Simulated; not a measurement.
Input

```
crystal:
  periodic: [false, false, false]
  atoms:
    - {symbol: Br, position_ang: [-2.619590, 0.093757, -0.291486]}
    - {symbol: Si, position_ang: [-0.454702, 0.213608, -0.620341]}
    - {symbol: C, position_ang: [0.727357, -0.090752, 0.697252]}
    - {symbol: O, position_ang: [0.445610, -1.132664, -0.330645]}
    - {symbol: H, position_ang: [-0.187274, 0.970957, -1.854171]}
    - {symbol: H, position_ang: [1.755255, 0.262971, 0.663930]}
    - {symbol: H, position_ang: [0.394744, -0.385876, 1.689762]}
basis:
  gaussian: {orbitals: def2-TZVPP}
hamiltonian: {xc: pbe0, dispersion: d4}
output: {orbitals: {seedname: orbitals}}
```

Command:

```sh
dft run in.yaml --threads 2 --pin off --events-out ev --progress --plain --max-ram 4352MiB
```

Geometry: PBE0-D4/def2-TZVP.

Method: RKS PBE0-D4/def2-TZVPP.

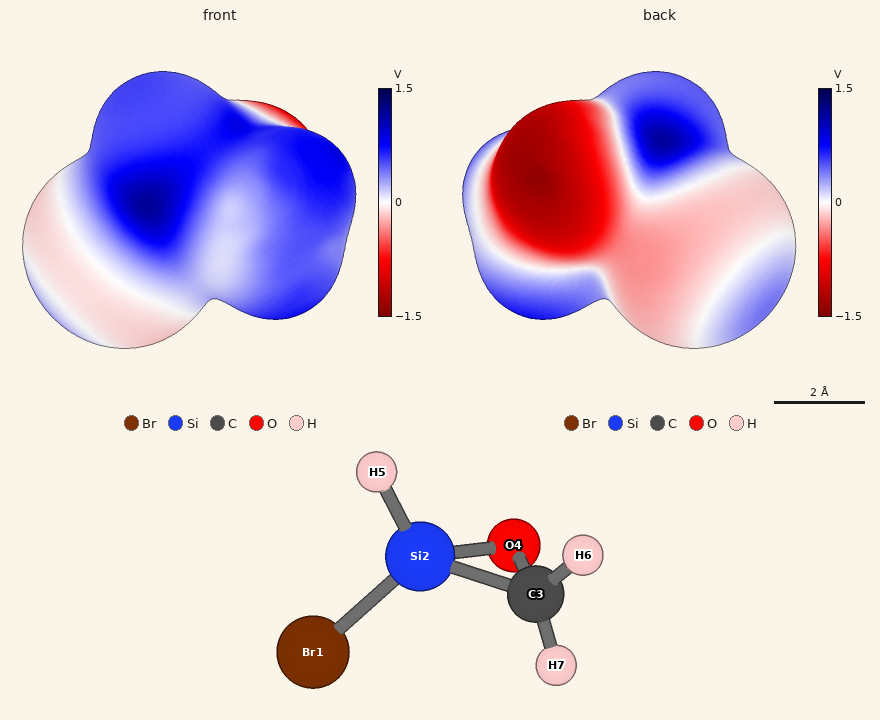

CH₃BrOSi. The electrostatic potential painted on the density surface at 0.001 e/bohr³, seen from the front and from behind; the colour scale runs from red (negative) to blue (positive). The bare structure is drawn below in the same view.

Where is the surface potential most negative and most positive?

Answer. The most negative region (about −1.3 V) lies over O4, the most positive (about +1.1 V) over Si2. Br1 shows a σ-hole: about +0.4 V at the tip opposite its bond, against about −0.1 V on its flanks. O4 is a likely acceptor of a hydrogen bond.

Time and hardware: the PBE0-D4/def2-TZVPP single point behind this (7 atoms in its input) took 3.1 s of wall time on 2 threads of AMD EPYC 7B13. The host was shared, and the program was a development build.
